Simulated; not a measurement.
# Run report: SiH4S, single-point calculation

SiH4S, computed with RPA (PBE)/6-31G*, RKS.

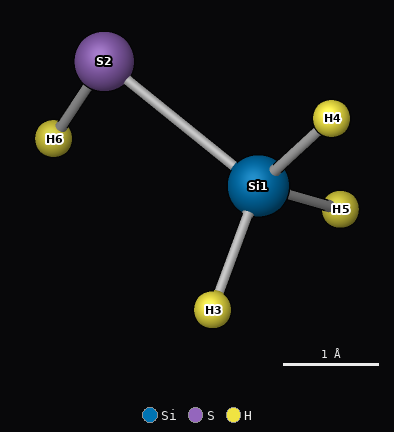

The structure as given in the input (ball-and-stick view, seen at a tilt; atoms are numbered from 1 in the order of the input).

Input file
```yaml
crystal:
  periodic: [false, false, false]
  atoms:
    - symbol: Si
      position_ang: [-0.176830, -0.252720, -0.428320]
    - symbol: S
      position_ang: [0.900270, -0.001920, 1.400480]
    - symbol: H
      position_ang: [-1.636830, -0.063620, -0.233920]
    - symbol: H
      position_ang: [0.101570, -1.647620, -0.844820]
    - symbol: H
      position_ang: [0.292770, 0.691880, -1.473420]
    - symbol: H
      position_ang: [0.519070, 1.273980, 1.579980]
basis:
  gaussian:
    orbitals: "6-31G*"
    ghost_atoms: [{symbol: N, position_ang: [0.807130, -4.339170, 0.931660]}, {symbol: Na, position_ang: [-0.346020, -5.918860, 1.629290]}, {symbol: H, position_ang: [0.774470, -3.922190, 0.007470]}, {symbol: H, position_ang: [1.660800, -3.978530, 1.344420]}]
hamiltonian:
  xc: pbe
correlation:
  method: rpa
  frozen_orbitals: {H: 0, S: 5, Si: 5}
```

Hardware: 1 thread of Intel Xeon @ 2.70GHz, 189 GiB of memory available, shared host.

Launch command:
```bash
dft run job.yaml --threads 1 --pin off --max-ram 2610MiB --events-out events.jsonl --progress --plain --runs-dir runs
```

The program's output
```
Functional definition: PBE
  name "PBE"
  parameter kappa = 0.804
  parameter beta = 0.06672455060314922
  exchange = pbe_x(kappa = kappa, mu = beta*pi^2/3)
  correlation = pbe_c(beta = beta)
697 factors; integrals over basis functions are off by at most 2.1e-3 eV
mean field evaluation 1: about -18767.6192 eV, gradient 1.5e1 eV
mean field evaluation 2: about -18767.6085 eV, gradient 1.5e1 eV
mean field evaluation 4: about -18768.4098 eV, gradient 2.9e0 eV
mean field evaluation 8: about -18768.4419 eV, gradient 2.6e-2 eV
mean field -18768.44194326 eV, -689.7275197078 hartree, gradient 1.5e-6 eV, S^2 0.000000; 0 other end points of the search recorded, 0 dependent functions left out
10 core orbitals not correlated: weight in the atoms' cores, before any rotation towards them, 1.000 or more for the frozen orbitals, at most 0.000 for the correlated occupied ones
reference -18741.83299407 eV, -688.7496588616 hartree; 7, 7 occupied and 67, 67 virtual orbitals, 697 factors
Total energy: -18752.08241154 eV, -689.1263180061 hartree
```

Summary

| quantity | value |
| --- | --- |
| outcome | converged |
| total energy | −689.126318 hartree |
| SCF energy | −689.727522 hartree |
| correlation energy | −0.376659 hartree |
| basis functions | 84 |
| SCF solution under orbital rotations | stable |
| wall time | 4.8 s |
| peak memory | 0.17 GiB |
